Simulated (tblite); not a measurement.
# IPEA1-xTB run of C2H7BClO− (SMILES CC[BH-](O)Cl)

What is the vertical singlet–triplet gap of C2H7BClO− at IPEA1-xTB? 

Program for the calculation: tblite 0.8.0.

4 further runs of the same task are left out: 4 set aside as unsound or not needed.

## 1. The system as given

C2H7BClO−: 12 atoms, total charge -1, spin state singlet. As SMILES, `CC[BH-](O)Cl`. Geometry: relaxed at GFN2-xTB. This is one conformer, not always the lowest.

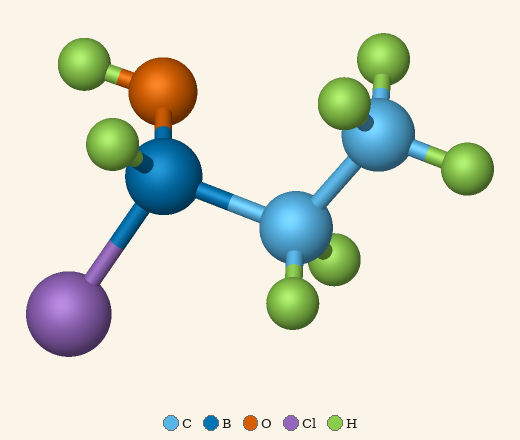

The structure, seen from a chosen angle (carbon blue, boron blue, oxygen orange, chlorine purple, hydrogen green).

## 2. Energy and gradient at IPEA1-xTB

xtb_job.py

```python
# IPEA1-xTB energy and gradient
import json
import numpy as np
from tblite.interface import Calculator

symbols = ["C", "C", "B", "O", "Cl", "H", "H", "H", "H", "H", "H", "H"]
numbers = np.array([6, 6, 5, 8, 17, 1, 1, 1, 1, 1, 1, 1])
positions = np.array([
    [-0.719050, 0.554770, 1.278480],
    [0.111910, 0.775420, 0.017090],
    [0.578110, -0.629950, -0.666880],
    [-0.539990, -1.336370, -1.231950],
    [1.786680, -0.117660, -2.150000],
    [-0.138090, 0.007160, 2.020390],
    [-1.045630, 1.498980, 1.725520],
    [-1.599480, -0.037470, 1.037280],
    [-0.481980, 1.358660, -0.692710],
    [0.986000, 1.384450, 0.271780],
    [1.300840, -1.312470, 0.032840],
    [-0.239320, -2.145520, -1.641830],
]) / 0.52917721  # angstrom to bohr

xtb = Calculator("IPEA1-xTB", numbers, positions, charge=-1, uhf=0)
xtb.set("verbosity", 0)
xtb.set("accuracy", 0.1)
xtb.add("spin-polarization", 1.0)
result = xtb.singlepoint()

print(f"Energy: {result.get('energy') * 2625.4996:.8f} kJ/mol")
eps = np.atleast_2d(result.get("orbital-energies")) * 27.211386
occ = np.atleast_2d(result.get("orbital-occupations"))
filled = occ.sum(axis=0) if eps.shape[0] == 1 else occ[0]
homo = np.nonzero(filled > 0.5)[0].max()
print(f"HOMO {eps[0, homo]:.4f} eV")
if homo + 1 < eps.shape[1]:
    print(f"LUMO {eps[0, homo + 1]:.4f} eV, gap {eps[0, homo + 1] - eps[0, homo]:.4f} eV")
mu = result.get("dipole") * 2.541746
print(f"dipole: {np.linalg.norm(mu):.4f} D, components " + " ".join(f"{c:.4f}" for c in mu))
q = result.get("charges")
g = result.get("gradient")
print("atom     charge      dE/dx        dE/dy        dE/dz   (Eh/bohr)")
for i, s in enumerate(symbols):
    print(f"{s:<2}{i + 1:<3} {q[i]:9.4f} {g[i, 0]:12.7f} {g[i, 1]:12.7f} {g[i, 2]:12.7f}")
print(f"gradient norm {np.linalg.norm(g):.6f} Eh/bohr")
out = {k: np.asarray(result.get(k)).tolist() for k in ("energy", "gradient", "charges", "dipole", "orbital-energies", "orbital-occupations")}
out.update(symbols=symbols, positions=(positions * 0.529177210903).tolist())
json.dump(out, open("results.json", "w"))
```

Command:

```console
$ python xtb_job.py
```

What it wrote:

```text
Energy: -52148.39905541 kJ/mol
HOMO -7.9759 eV
LUMO -2.5837 eV, gap 5.3921 eV
dipole: 7.8528 D, components -4.5916 0.7224 6.3295
atom     charge      dE/dx        dE/dy        dE/dz   (Eh/bohr)
C 1     -0.0592   -0.0000136   -0.0007735   -0.0004425
C 2     -0.0692   -0.0015558    0.0038557    0.0057655
B 3     -0.0444    0.0039690    0.0071779    0.0048954
O 4     -0.3789   -0.0223872   -0.0172715   -0.0065333
Cl5     -0.5024    0.0082149    0.0026859   -0.0052937
H 6     -0.0020   -0.0011811    0.0010562   -0.0041136
H 7     -0.0099   -0.0002722   -0.0009271    0.0001771
H 8     -0.0004    0.0053834    0.0016500   -0.0009748
H 9     -0.0006    0.0028291   -0.0059826    0.0011786
H 10    -0.0047   -0.0011837   -0.0040011   -0.0020873
H 11    -0.1054   -0.0005669   -0.0002154    0.0007455
H 12     0.1772    0.0067642    0.0127456    0.0066830
gradient norm 0.038226 Eh/bohr
```

Run time: 0.23 s. Hardware: 1 thread of Intel Xeon, shared host.

## 3. The triplet

job.py

```python
# IPEA1-xTB energy and gradient with ASE
import json
import numpy as np
from ase import Atoms
from tblite.ase import TBLite
from ase.units import kcal, mol as mol_
from ase.units import Debye

system = Atoms(
    symbols=["C", "C", "B", "O", "Cl", "H", "H", "H", "H", "H", "H", "H"],
    positions=[
        [-0.719050, 0.554770, 1.278480],
        [0.111910, 0.775420, 0.017090],
        [0.578110, -0.629950, -0.666880],
        [-0.539990, -1.336370, -1.231950],
        [1.786680, -0.117660, -2.150000],
        [-0.138090, 0.007160, 2.020390],
        [-1.045630, 1.498980, 1.725520],
        [-1.599480, -0.037470, 1.037280],
        [-0.481980, 1.358660, -0.692710],
        [0.986000, 1.384450, 0.271780],
        [1.300840, -1.312470, 0.032840],
        [-0.239320, -2.145520, -1.641830],
    ],
)
start = system.get_positions()

system.calc = TBLite(
    method="IPEA1-xTB",
    charge=-1,
    multiplicity=3,
    accuracy=0.1,
    spin_polarization=1.0,
    verbosity=0,
)
print(f"Potential energy: {system.get_potential_energy() / (kcal / mol_):.6f} kcal/mol")
print(f"Dipole: {np.linalg.norm(system.get_dipole_moment()) / Debye:.4f} D")
for a, q in zip(system, system.get_charges()):
    print(f"{a.symbol}{a.index + 1} {q:+.4f}")
print("Forces (eV/angstrom):")
for a, F in zip(system, system.get_forces()):
    print(f"{a.symbol:<2} {F[0]:11.6f} {F[1]:11.6f} {F[2]:11.6f}")
json.dump(dict(energy=system.get_potential_energy(), forces=system.get_forces().tolist(), dipole=system.get_dipole_moment().tolist(), charges=system.get_charges().tolist(),
               symbols=system.get_chemical_symbols(), start=start.tolist(), final=system.positions.tolist()), open("results.json", "w"))
```

Command:

```console
$ python job.py
```

What it wrote:

```text
Potential energy: -12326.961801 kcal/mol
Dipole: 1.8659 D
C1 -0.0319
C2 -0.0057
B3 +0.0377
O4 -0.3220
Cl5 -0.3335
H6 -0.0990
H7 -0.1178
H8 -0.1021
H9 -0.0356
H10 -0.0487
H11 -0.0712
H12 +0.1297
Forces (eV/angstrom):
C     0.390233   -0.630182   -0.672888
C    -0.352413    1.330991    1.904100
B    -0.679292   -0.505288   -2.911884
O     1.916217    0.774966    1.347700
Cl   -0.675440   -0.530714    0.881336
H    -0.069219    0.233665    0.257197
H     0.122973   -0.081088   -0.163089
H    -0.247433    0.151497    0.167220
H     0.096370   -0.427067   -0.377840
H     0.046824   -0.183564   -0.059898
H    -0.087087    0.372331    0.398791
H    -0.461732   -0.505547   -0.770744
```

Run time: 0.2 s. Hardware: 1 thread of Intel Xeon, shared host.

## 4. What came out

At IPEA1-xTB:

| quantity | value |
| --- | --- |
| singlet: total energy | -19.86228 Eh |
| singlet: HOMO energy | -7.98 eV |
| singlet: LUMO energy | -2.58 eV |
| singlet: HOMO–LUMO gap | 5.39 eV |
| singlet: largest force on an atom | 1.492 eV/Å |
| triplet: total energy | -19.64426 Eh |
| triplet: largest force on an atom | 3.032 eV/Å |
| vertical energy of the triplet above the singlet | 5.932 eV |

In words: At this shape the triplet lies 5.93 eV (572 kJ/mol) above the singlet. For an anion a state so high probably lies above electron detachment. The largest force (singlet) is 1.49 eV/Å: the shape isn't a stationary point for this species at this level. Mulliken charges (triplet) run from -0.33 on Cl5 to +0.13 on H12.
